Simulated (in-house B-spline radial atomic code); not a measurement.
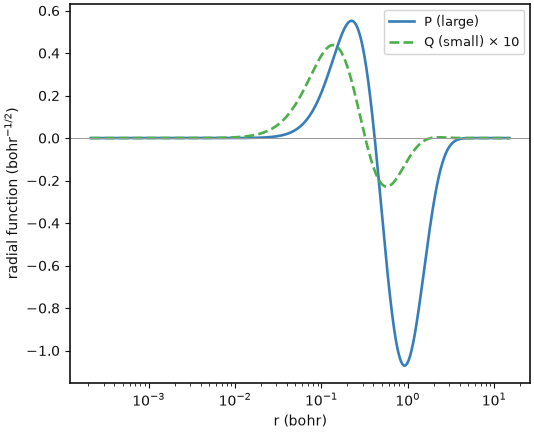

Pu⁸⁺ (Z = 94, 86 electrons); electrons: [Xe] 4f14 5d10 5f2 6s2 6p3 6g1 (open shells shared over both j by 2j + 1). Method: Dirac-Hartree-Fock, average of configuration, Fermi nucleus, basis-set limit; computed with an in-house B-spline radial code.

The plot shows the large and small radial components of the 5f5/2 spinor.

Q: Describe it and give its main numbers.

Answer: The spinor has κ = 3: the large component has l = 3 and 1 radial node (r = 0.413 bohr), the small one has l = 2. The small component carries 0.048 % of the norm; ⟨r⟩ = 1.07 bohr and the eigenvalue is −125.2 eV.

Run time: the run behind this took 1.3 s on one thread (processor not recorded).
